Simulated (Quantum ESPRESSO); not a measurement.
# 1T-ZrSSe, 2 layers, AA stacking: a series in the field along the normal, part 3 of 4

Aim: how the results for 1T-ZrSSe, 2 layers, AA stacking change with the field along the normal.

Quantum ESPRESSO 7.5; plane-wave DFT, PBE, GBRV ultrasoft pseudopotentials.

So far. Step 2 (Relaxing cell and ions of the reference):  The last row is no step: it is a fresh SCF in the final cell with a new plane-wave basis, +0 meV from the row before.

**5. Bands along a path, 0 V/Å**

Bands along a path place the edges.

m0.bands.in

```
&control
  prefix = 'm0.bands'
  outdir = './out'
  pseudo_dir = './pseudo'
  calculation = 'bands'
  tefield = .true.
  dipfield = .true.
/
&system
  ibrav = 0
  nat = 6
  ntyp = 3
  ecutwfc = 40
  ecutrho = 200
  occupations = 'smearing'
  smearing = 'fd'
  degauss = 0.002
  edir = 3
  emaxpos = 0.97
  eopreg = 0.04
  eamp = 0.0
  nbnd = 30
/
&electrons
  conv_thr = 1e-07
  mixing_beta = 0.4
  electron_maxstep = 120
  mixing_mode = 'local-TF'
/
ATOMIC_SPECIES
  Se  78.9710  se_pbe_v1.uspp.F.UPF
  Zr  91.2240  zr_pbe_v1.uspp.F.UPF
  S   32.0600  s_pbe_v1.4.uspp.F.UPF
CELL_PARAMETERS angstrom
  3.69536516100000 0.00000000000000 0.00000000000000
  -1.84768258000000 3.20028010600000 0.00000000000000
  0.00000000000000 0.00000000000000 26.80451556000000
ATOMIC_POSITIONS crystal
  Se  0.666666666700 0.333333333300 0.332384497300
  Zr  0.000000000000 0.000000000000 0.393953683500
  S   0.333333333300 0.666666666700 0.446244078400
  Se  0.666666666700 0.333333333300 0.553825962100
  Zr  0.000000000000 0.000000000000 0.615228410100
  S   0.333333333300 0.666666666700 0.667582101300
K_POINTS crystal_b
4
  0.0000000000 0.0000000000 0.0000000000 10
  0.5000000000 0.0000000000 0.0000000000 10
  0.3333333333 0.3333333333 0.0000000000 10
  0.0000000000 0.0000000000 0.0000000000 1
```

Started as:

```sh
$ cp -r out/m0.scf.save out/m0.bands.save
$ cp out/m0.scf.xml out/m0.bands.xml
$ OMP_NUM_THREADS=1 mpirun -n 4 pw.x -nk 4 -in m0.bands.in > m0.bands.out
```

Log:

```text
[banner, memory and clock lines left out]
Program PWSCF v.7.5 starts

          URL

     Presently no symmetry can be used with electric field

     Atomic positions and unit cell read from directory:
     ./out/m0.bands.save/

     G-vector sticks info

     bravais-lattice index     =            0
     lattice parameter (alat)  =       6.9832  a.u.
     unit-cell volume          =    2139.1927 (a.u.)^3
     number of atoms/cell      =            6
     number of atomic types    =            3
     number of electrons       =        48.00
     number of Kohn-Sham states=           30
     kinetic-energy cutoff     =      40.0000  Ry
     charge density cutoff     =     200.0000  Ry
     Exchange-correlation=  SLA  PW   PBX  PBC
                           (   1   4   3   4   0   0   0)

     celldm(1)=   6.983228  celldm(2)=   0.000000  celldm(3)=   0.000000
     celldm(4)=   0.000000  celldm(5)=   0.000000  celldm(6)=   0.000000

     crystal axes: (cart. coord. in units of alat)
               a(1) = (   1.000000   0.000000   0.000000 )
               a(2) = (  -0.500000   0.866025   0.000000 )
               a(3) = (   0.000000   0.000000   7.253550 )

     reciprocal axes: (cart. coord. in units 2 pi/alat)
               b(1) = (  1.000000  0.577350 -0.000000 )
               b(2) = (  0.000000  1.154701  0.000000 )
               b(3) = (  0.000000 -0.000000  0.137864 )

     PseudoPot. # 1 for Se read from file:
     ./pseudo/se_pbe_v1.uspp.F.UPF
     Pseudo is Ultrasoft + core correction, Zval =  6.0
     Generated by new atomic code, or converted to UPF format
     Using radial grid of  877 points,  6 beta functions with:
                l(1) =   0
                l(2) =   0
                l(3) =   1
                l(4) =   1
                l(5) =   2
                l(6) =   2
     Q(r) pseudized with  8 coefficients,  rinner =    1.300   1.300   1.300
                                                       1.300   1.300

     PseudoPot. # 2 for Zr read from file:
     ./pseudo/zr_pbe_v1.uspp.F.UPF
     Pseudo is Ultrasoft + core correction, Zval = 12.0
     Generated by new atomic code, or converted to UPF format
     Using radial grid of  887 points,  6 beta functions with:
                l(1) =   0
                l(2) =   0
                l(3) =   1
                l(4) =   1
                l(5) =   2
                l(6) =   2
     Q(r) pseudized with  6 coefficients,  rinner =    1.200   1.200   1.200
                                                       1.200   1.200

     PseudoPot. # 3 for S  read from file:
     ./pseudo/s_pbe_v1.4.uspp.F.UPF
     Pseudo is Ultrasoft + core correction, Zval =  6.0
     Generated by new atomic code, or converted to UPF format
     Using radial grid of  907 points,  6 beta functions with:
                l(1) =   0
                l(2) =   0
                l(3) =   1
                l(4) =   1
                l(5) =   2
                l(6) =   2
     Q(r) pseudized with  8 coefficients,  rinner =    1.300   1.300   1.300
                                                       1.300   1.300

     atomic species   valence    mass     pseudopotential
     Se                6.00    78.97100     Se( 1.00)
     Zr               12.00    91.22400     Zr( 1.00)
     S                 6.00    32.06000     S ( 1.00)

     No symmetry found

   Cartesian axes

     site n.     atom                  positions (alat units)
         1        Se     tau(   1) = (   0.5000000   0.2886751   2.4109675  )
         2        Zr     tau(   2) = (   0.0000000   0.0000000   2.8575627  )
         3        S      tau(   3) = (   0.0000000   0.5773503   3.2368537  )
         4        Se     tau(   4) = (   0.5000000   0.2886751   4.0172042  )
         5        Zr     tau(   5) = (   0.0000000   0.0000000   4.4625900  )
         6        S      tau(   6) = (   0.0000000   0.5773503   4.8423401  )

     number of k points=    31  Fermi-Dirac smearing, width (Ry)=  0.0020
                       cart. coord. in units 2pi/alat
        k(    1) = (   0.0000000   0.0000000   0.0000000), wk =   0.0645161
        k(    2) = (   0.0500000   0.0288675   0.0000000), wk =   0.0645161
        k(    3) = (   0.1000000   0.0577350   0.0000000), wk =   0.0645161
        k(    4) = (   0.1500000   0.0866025   0.0000000), wk =   0.0645161
        k(    5) = (   0.2000000   0.1154701   0.0000000), wk =   0.0645161
        k(    6) = (   0.2500000   0.1443376   0.0000000), wk =   0.0645161
        k(    7) = (   0.3000000   0.1732051   0.0000000), wk =   0.0645161
        k(    8) = (   0.3500000   0.2020726   0.0000000), wk =   0.0645161
        k(    9) = (   0.4000000   0.2309401   0.0000000), wk =   0.0645161
        k(   10) = (   0.4500000   0.2598076   0.0000000), wk =   0.0645161
        k(   11) = (   0.5000000   0.2886751   0.0000000), wk =   0.0645161
        k(   12) = (   0.4833333   0.3175426   0.0000000), wk =   0.0645161
        k(   13) = (   0.4666667   0.3464102   0.0000000), wk =   0.0645161
        k(   14) = (   0.4500000   0.3752777   0.0000000), wk =   0.0645161
        k(   15) = (   0.4333333   0.4041452   0.0000000), wk =   0.0645161
        k(   16) = (   0.4166667   0.4330127   0.0000000), wk =   0.0645161
        k(   17) = (   0.4000000   0.4618802   0.0000000), wk =   0.0645161
        k(   18) = (   0.3833333   0.4907477   0.0000000), wk =   0.0645161
        k(   19) = (   0.3666667   0.5196152   0.0000000), wk =   0.0645161
        k(   20) = (   0.3500000   0.5484828   0.0000000), wk =   0.0645161
        k(   21) = (   0.3333333   0.5773503   0.0000000), wk =   0.0645161
        k(   22) = (   0.3000000   0.5196152   0.0000000), wk =   0.0645161
        k(   23) = (   0.2666667   0.4618802   0.0000000), wk =   0.0645161
        k(   24) = (   0.2333333   0.4041452   0.0000000), wk =   0.0645161
        k(   25) = (   0.2000000   0.3464102   0.0000000), wk =   0.0645161
        k(   26) = (   0.1666667   0.2886751   0.0000000), wk =   0.0645161
        k(   27) = (   0.1333333   0.2309401   0.0000000), wk =   0.0645161
        k(   28) = (   0.1000000   0.1732051   0.0000000), wk =   0.0645161
        k(   29) = (   0.0666667   0.1154701   0.0000000), wk =   0.0645161
        k(   30) = (   0.0333333   0.0577350   0.0000000), wk =   0.0645161
        k(   31) = (   0.0000000   0.0000000   0.0000000), wk =   0.0645161

     Dense  grid:   102265 G-vectors     FFT dimensions: (  32,  32, 240)

     Smooth grid:    73001 G-vectors     FFT dimensions: (  30,  30, 216)

     The potential is recalculated from file :
     ./out/m0.bands.save/charge-density

     negative rho (up, down):  1.234E-01 0.000E+00

[...]
0.9240   1.0129   2.8926   2.9474   3.0867   3.2666

          k = 0.4000 0.2309 0.0000 (  9152 PWs)   bands (ev):

   -49.0705 -49.0474 -27.2305 -27.2086 -27.0963 -27.0728 -27.0600 -27.0381
   -11.9935 -11.8890 -11.5709 -11.4793  -4.2786  -4.1529  -3.4107  -2.9800
    -2.5649  -2.5387  -2.4733  -2.2279  -1.5332  -0.9557  -0.9259  -0.7650
     0.8419   0.9386   3.0049   3.0432   3.2542   3.3653

          k = 0.4500 0.2598 0.0000 (  9142 PWs)   bands (ev):

   -49.0693 -49.0462 -27.2470 -27.2251 -27.0924 -27.0689 -27.0637 -27.0418
   -11.9618 -11.8815 -11.4899 -11.4100  -4.4395  -4.3616  -3.3278  -2.9158
    -2.5883  -2.4924  -2.4859  -2.3150  -1.6074  -1.0178  -0.9234  -0.7532
     0.7898   0.8900   3.0816   3.1051   3.3865   3.4342

          k = 0.5000 0.2887 0.0000 (  9144 PWs)   bands (ev):

   -49.0688 -49.0457 -27.2527 -27.2308 -27.0910 -27.0675 -27.0650 -27.0430
   -11.9521 -11.8815 -11.4582 -11.3844  -4.4955  -4.4382  -3.2740  -2.8884
    -2.5972  -2.4999  -2.4969  -2.3627  -1.6152  -1.0281  -0.9212  -0.7475
     0.7715   0.8727   3.1089   3.1275   3.4384   3.4604

          k = 0.4833 0.3175 0.0000 (  9147 PWs)   bands (ev):

   -49.0688 -49.0457 -27.2518 -27.2299 -27.0909 -27.0674 -27.0667 -27.0447
   -11.9473 -11.8771 -11.4594 -11.3862  -4.4826  -4.4265  -3.2798  -2.9125
    -2.5964  -2.5045  -2.4742  -2.3553  -1.6073  -1.0402  -0.9820  -0.8116
     0.8205   0.9287   3.1026   3.1210   3.4247   3.4474

          k = 0.4667 0.3464 0.0000 (  9153 PWs)   bands (ev):

   -49.0687 -49.0456 -27.2492 -27.2273 -27.0905 -27.0717 -27.0670 -27.0498
   -11.9332 -11.8643 -11.4630 -11.3917  -4.4440  -4.3916  -3.2966  -2.9742
    -2.5928  -2.4978  -2.4357  -2.3345  -1.5897  -1.1641  -1.0509  -0.9789
     0.9464   1.0728   3.0854   3.1041   3.3840   3.4098

          k = 0.4500 0.3753 0.0000 (  9159 PWs)   bands (ev):

   -49.0684 -49.0453 -27.2449 -27.2230 -27.0899 -27.0798 -27.0664 -27.0579
   -11.9106 -11.8439 -11.4688 -11.4005  -4.3808  -4.3343  -3.3226  -3.0547
    -2.5853  -2.4874  -2.3895  -2.3037  -1.5933  -1.3640  -1.2074  -1.0933
     1.1120   1.2614   3.0608   3.0819   3.3183   3.3523

          k = 0.4333 0.4041 0.0000 (  9151 PWs)   bands (ev):

   -49.0682 -49.0451 -27.2390 -27.2171 -27.0907 -27.0890 -27.0687 -27.0655
   -11.8811 -11.8174 -11.4767 -11.4116  -4.2948  -4.2558  -3.3545  -3.1396
    -2.5780  -2.4839  -2.3400  -2.2649  -1.7291  -1.4677  -1.4400  -1.1586
     1.2934   1.4622   3.0308   3.0555   3.2316   3.2840

          k = 0.4167 0.4330 0.0000 (  9167 PWs)   bands (ev):

   -49.0678 -49.0447 -27.2316 -27.2098 -27.1036 -27.0881 -27.0816 -27.0646
   -11.8468 -11.7865 -11.4869 -11.4238  -4.1895  -4.1571  -3.3884  -3.2197
    -2.5850  -2.5082  -2.2912  -2.2210  -1.9350  -1.6814  -1.4623  -1.2467
     1.4799   1.6573   2.9906   3.0168   3.1342   3.2187

          k = 0.4000 0.4619 0.0000 (  9147 PWs)   bands (ev):

   -49.0675 -49.0444 -27.2229 -27.2010 -27.1180 -27.0961 -27.0872 -27.0637
   -11.8109 -11.7537 -11.4990 -11.4354  -4.0706  -4.0387  -3.4201  -3.2889
    -2.6351  -2.6015  -2.2472  -2.1898  -2.0531  -1.8501  -1.4762  -1.3560
     1.6680   1.8371   2.9278   2.9481   3.0486   3.1706

          k = 0.3833 0.4907 0.0000 (  9149 PWs)   bands (ev):

   -49.0672 -49.0441 -27.2130 -27.1912 -27.1333 -27.1113 -27.0863 -27.0627
   -11.7773 -11.7215 -11.5127 -11.4441  -3.9462  -3.9027  -3.4454  -3.3434
    -2.7759  -2.7507  -2.2290  -2.1653  -2.0325  -1.9330  -1.5143  -1.4762
     1.8554   1.9945   2.8277   2.8682   2.9792   3.1408

          k = 0.3667 0.5196 0.0000 (  9159 PWs)   bands (ev):

   -49.0669 -49.0438 -27.2022 -27.1804 -27.1486 -27.1266 -27.0855 -27.0620
   -11.7504 -11.6932 -11.5262 -11.4488  -3.8256  -3.7573  -3.4599  -3.3817
    -2.9712  -2.9139  -2.2262  -2.1051  -1.9702  -1.9469  -1.6245  -1.5495
     2.0354   2.1196   2.7142   2.8041   2.9082   3.1186

          k = 0.3500 0.5485 0.0000 (  9169 PWs)   bands (ev):

   -49.0668 -49.0437 -27.1909 -27.1691 -27.1630 -27.1409 -27.0850 -27.0615
   -11.7338 -11.6732 -11.5360 -11.4498  -3.7293  -3.6212  -3.4592  -3.4052
    -3.1345  -3.0694  -2.2198  -2.0322  -1.9356  -1.9063  -1.7511  -1.6044
     2.1823   2.2005   2.6255   2.7685   2.8383   3.0989

          k = 0.3333 0.5774 0.0000 (  9171 PWs)   bands (ev):

   -49.0667 -49.0436 -27.1826 -27.1724 -27.1611 -27.1501 -27.0848 -27.0613
   -11.7284 -11.6664 -11.5391 -11.4493  -3.6920  -3.5497  -3.4617  -3.4094
    -3.2047  -3.1408  -2.2164  -1.9774  -1.9299  -1.8857  -1.8149  -1.6325
     2.2194   2.2479   2.6005   2.7615   2.7989   3.0891

          k = 0.3000 0.5196 0.0000 (  9179 PWs)   bands (ev):

   -49.0670 -49.0439 -27.1986 -27.1768 -27.1511 -27.1291 -27.0857 -27.0622
   -11.7473 -11.6836 -11.5404 -11.4589  -3.7834  -3.6964  -3.4679  -3.3795
    -3.0232  -2.9608  -2.2340  -2.1167  -1.9727  -1.8892  -1.6683  -1.5306
     2.1341   2.1654   2.5285   2.7392   2.9920   3.1381

          k = 0.2667 0.4619 0.0000 (  9175 PWs)   bands (ev):

   -49.0680 -49.0449 -27.2071 -27.1853 -27.1256 -27.1036 -27.0886 -27.0650
   -11.7965 -11.7152 -11.5718 -11.5030  -3.8607  -3.7866  -3.4874  -3.2929
    -2.8109  -2.7387  -2.2925  -2.1324  -2.0618  -1.9118  -1.4256  -1.3418
     2.0000   2.0378   2.4176   2.6728   3.2080   3.2373

          k = 0.2333 0.4041 0.0000 (  9173 PWs)   bands (ev):

   -49.0698 -49.0467 -27.2018 -27.1800 -27.1037 -27.0912 -27.0813 -27.0681
   -11.8759 -11.7667 -11.6289 -11.5846  -3.8393  -3.7087  -3.5047  -3.2097
    -2.7295  -2.6167  -2.4150  -2.0462  -1.9653  -1.8770  -1.1640  -1.1130
     1.8691   1.9004   2.3230   2.5764   3.2977   3.3220

          k = 0.2000 0.3464 0.0000 (  9173 PWs)   bands (ev):

   -49.0723 -49.0492 -27.1828 -27.1609 -27.1042 -27.0807 -27.0759 -27.0539
   -12.0082 -11.8639 -11.7054 -11.6387  -3.7810  -3.5131  -3.4482  -3.1386
    -2.8346  -2.5754  -2.3961  -2.0866  -1.7196  -1.6402  -0.9129  -0.8602
     1.7456   1.8136   2.2206   2.4390   3.3224   3.3362

          k = 0.1667 0.2887 0.0000 (  9147 PWs)   bands (ev):

   -49.0753 -49.0522 -27.1525 -27.1307 -27.1128 -27.0892 -27.0569 -27.0349
   -12.1917 -12.0204 -11.7690 -11.6451  -3.7658  -3.4183  -3.2530  -3.1555
    -2.7789  -2.6150  -2.2625  -2.0154  -1.4172  -1.3615  -0.7304  -0.5999
     1.6886   1.7792   2.1139   2.2751   3.1718   3.2878

          k = 0.1333 0.2309 0.0000 (  9123 PWs)   bands (ev):

   -49.0785 -49.0554 -27.1239 -27.1140 -27.1008 -27.0916 -27.0409 -27.0189
   -12.3919 -12.2065 -11.8032 -11.6372  -3.8279  -3.3979  -3.3155  -3.0389
    -2.6366  -2.5773  -1.9321  -1.8083  -1.0705  -1.0214  -0.6733  -0.3799
     1.6932   1.7778   2.0207   2.1086   2.9005   3.1296

          k = 0.1000 0.1732 0.0000 (  9107 PWs)   bands (ev):

   -49.0814 -49.0584 -27.1324 -27.1090 -27.0765 -27.0545 -27.0285 -27.0065
   -12.5777 -12.3847 -11.8230 -11.6248  -3.9968  -3.4392  -3.2431  -2.9811
    -2.5857  -2.5672  -1.4023  -1.3621  -0.7578  -0.6855  -0.6275  -0.2592
     1.7106   1.7595   1.9014   1.9417   2.6171   2.9113

          k = 0.0667 0.1155 0.0000 (  9059 PWs)   bands (ev):

   -49.0839 -49.0608 -27.1401 -27.1166 -27.0432 -27.0212 -27.0196 -26.9977
   -12.7263 -12.5293 -11.8350 -11.6128  -4.1723  -3.5538  -3.0289  -2.8627
    -2.6218  -2.5999  -1.1221  -0.7387  -0.6641  -0.3087  -0.2561  -0.2158
     1.6746   1.6886   1.7275   1.7562   2.3635   2.6716

          k = 0.0333 0.0577 0.0000 (  9053 PWs)   bands (ev):

   -49.0855 -49.0624 -27.1452 -27.1217 -27.0207 -27.0144 -26.9987 -26.9924
   -12.8219 -12.6229 -11.8416 -11.6045  -4.2919  -3.6470  -2.7837  -2.7366
    -2.6657  -2.6389  -1.3380  -0.4127  -0.1395  -0.0543   0.0152   0.1027
     1.5201   1.5445   1.5622   1.5844   2.1802   2.4509

          k = 0.0000 0.0000 0.0000 (  9047 PWs)   bands (ev):

   -49.0861 -49.0630 -27.1470 -27.1235 -27.0127 -27.0127 -26.9907 -26.9907
   -12.8548 -12.6553 -11.8437 -11.6016  -4.3338  -3.6812  -2.6834  -2.6834
    -2.6556  -2.6556  -1.4699  -0.4266   0.1300   0.1300   0.2388   0.2388
     1.4375   1.4375   1.4641   1.4641   2.1191   2.3608

     XML data file, pseudopotentials, collected wavefunctions

                                        0.00s GPU  (     410 calls)
[key lines of the parts left out:]
Dipole field          0.0000 Ry au,
```

Run time: 53 s. Hardware: 4 MPI ranks of Arm Neoverse V2, shared host; peak memory 0.47 GiB.

This step gave:

* valence top, on the run's zero: 0.2388 eV
* gap by band count: 0.5326 eV

Band numbers count within the set of bands kept for display. The electronic bands at the labelled points (eV, zero at the highest filled level of the SCF mesh; v1 is the highest filled band, c1 the lowest empty one):

```tsv
point	v4	v3	v2	v1	c1	c2	c3	c4
Γ	-0.11	-0.11	0.00	0.00	1.20	1.20	1.23	1.23
M	-1.85	-1.27	-1.16	-0.99	0.53	0.63	2.87	2.89
K	-2.17	-2.12	-2.05	-1.87	1.98	2.01	2.36	2.52
Γ	-0.11	-0.11	0.00	0.00	1.20	1.20	1.23	1.23
```

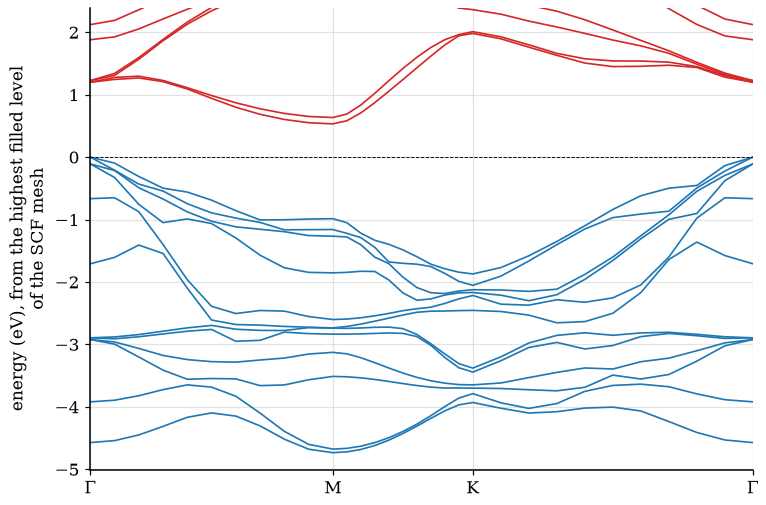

Electronic bands along the path; lines of filled and empty bands in two colours.

Along this path the valence top lies at Γ and the conduction bottom at M.

**6. Ground state, 0.05 V/Å**

m1.scf.in

```
&control
  prefix = 'm1.scf'
  outdir = './out'
  pseudo_dir = './pseudo'
  calculation = 'scf'
  tprnfor = .true.
  tefield = .true.
  dipfield = .true.
/
&system
  ibrav = 0
  nat = 6
  ntyp = 3
  ecutwfc = 40
  ecutrho = 200
  occupations = 'smearing'
  smearing = 'fd'
  degauss = 0.002
  edir = 3
  emaxpos = 0.97
  eopreg = 0.04
  eamp = 0.00097235
  nbnd = 30
/
&electrons
  conv_thr = 1e-09
  mixing_beta = 0.4
  electron_maxstep = 120
  mixing_mode = 'plain'
  startingpot = 'file'
/
ATOMIC_SPECIES
  Se  78.9710  se_pbe_v1.uspp.F.UPF
  Zr  91.2240  zr_pbe_v1.uspp.F.UPF
  S   32.0600  s_pbe_v1.4.uspp.F.UPF
CELL_PARAMETERS angstrom
  3.69536516100000 0.00000000000000 0.00000000000000
  -1.84768258000000 3.20028010600000 0.00000000000000
  0.00000000000000 0.00000000000000 26.80451556000000
ATOMIC_POSITIONS crystal
  Se  0.666666666700 0.333333333300 0.332384497300
  Zr  0.000000000000 0.000000000000 0.393953683500
  S   0.333333333300 0.666666666700 0.446244078400
  Se  0.666666666700 0.333333333300 0.553825962100
  Zr  0.000000000000 0.000000000000 0.615228410100
  S   0.333333333300 0.666666666700 0.667582101300
K_POINTS automatic
  12 12 1 0 0 0
```

Started as:

```sh
$ cp -r out/m0.scf.save out/m1.scf.save
$ OMP_NUM_THREADS=1 mpirun -n 4 pw.x -nk 4 -in m1.scf.in > m1.scf.out
```

Log:

```text
[banner, memory and clock lines left out]
Program PWSCF v.7.5 starts
[...]
number of electrons       =        48.00
     number of Kohn-Sham states=           30
     kinetic-energy cutoff     =      40.0000  Ry
     charge density cutoff     =     200.0000  Ry
[...]
number of k points=    74  Fermi-Dirac smearing, width (Ry)=  0.0020
[...]
Dense  grid:   102265 G-vectors     FFT dimensions: (  32,  32, 240)
[...]
The initial density is read from file :
[...]
negative rho (up, down):  1.234E-01 0.000E+00
[...]
Starting wfcs are   42 randomized atomic wfcs
[...]
negative rho (up, down):  1.235E-01 0.000E+00
[...]
estimated scf accuracy    <       0.00533350 Ry
[...]
negative rho (up, down):  1.234E-01 0.000E+00
[...]
estimated scf accuracy    <       0.08459397 Ry
[...]
negative rho (up, down):  1.234E-01 0.000E+00
[...]
estimated scf accuracy    <       0.00016089 Ry
[...]
negative rho (up, down):  1.234E-01 0.000E+00
[...]
estimated scf accuracy    <       0.00010964 Ry
[...]
negative rho (up, down):  1.234E-01 0.000E+00
[...]
estimated scf accuracy    <       0.00004134 Ry
[...]
negative rho (up, down):  1.234E-01 0.000E+00
[...]
estimated scf accuracy    <       0.00001579 Ry
[...]
negative rho (up, down):  1.234E-01 0.000E+00
[...]
estimated scf accuracy    <       0.00000115 Ry
[...]
negative rho (up, down):  1.234E-01 0.000E+00
[...]
estimated scf accuracy    <       0.00000082 Ry
[...]
negative rho (up, down):  1.234E-01 0.000E+00
[...]
estimated scf accuracy    <       0.00000009 Ry
[...]
negative rho (up, down):  1.234E-01 0.000E+00
[...]
estimated scf accuracy    <       0.00000005 Ry
[...]
negative rho (up, down):  1.234E-01 0.000E+00
[...]
estimated scf accuracy    <       0.00000001 Ry
[...]
negative rho (up, down):  1.234E-01 0.000E+00
[...]
Computed dipole along edir(3) :
        Dipole                0.0666 Ry au,          0.1694 Debye
        Dipole field          0.0004 Ry au,
        E field amplitude [Ha a.u.]:  9.7235E-04
        Potential amp.        0.0565 Ry
        Total length         48.6271 bohr
[...]
the Fermi energy is     0.4999 ev
!    total energy              =    -334.34696523 Ry
     estimated scf accuracy    <          3.6E-10 Ry
     smearing contrib. (-TS)   =      -0.00000009 Ry
     internal energy E=F+TS    =    -334.34696514 Ry
[...]
one-electron contribution =   -2075.28752052 Ry
     hartree contribution      =    1041.68466147 Ry
     xc contribution           =    -111.92874048 Ry
     ewald contribution        =     811.18473790 Ry
     electric field correction =      -0.00010352 Ry
     convergence has been achieved in  12 iterations
     negative rho (up, down):  1.234E-01 0.000E+00
[...]
Total force =     0.006605     Total SCF correction =     0.000047
[...]
```

The job ended after 2.2 min (4 MPI ranks; peak memory 0.81 GiB).

Numbers from this step:

| Quantity | Value |
| --- | --- |
| free energy | -4549.0222 eV |
| Fermi energy | 0.4999 eV |
| dipole along the normal | 0.03527 e·Å |
| valence top, on the run's zero | 0.2400 eV |
| conduction bottom, on the run's zero | 0.7787 eV |
| gap by band count | 0.5387 eV |

[end of part 3 of 4]

[Logs are printed without paths, hosts, clocks, repeated set-up lines and the standing remarks that a program may print on its own settings, such as how far it seeks lower states.]

[Hosts, paths, dates, database ids (printed as entryN), source tags and the programs' standing remarks are cut or masked in the printed files.]

[Maps of the electrostatic potential energy from the unnamed code leave out the sawtooth potential of an applied field or a dipole correction, so their vacuum need not be flat; planar profiles and work functions include it.]
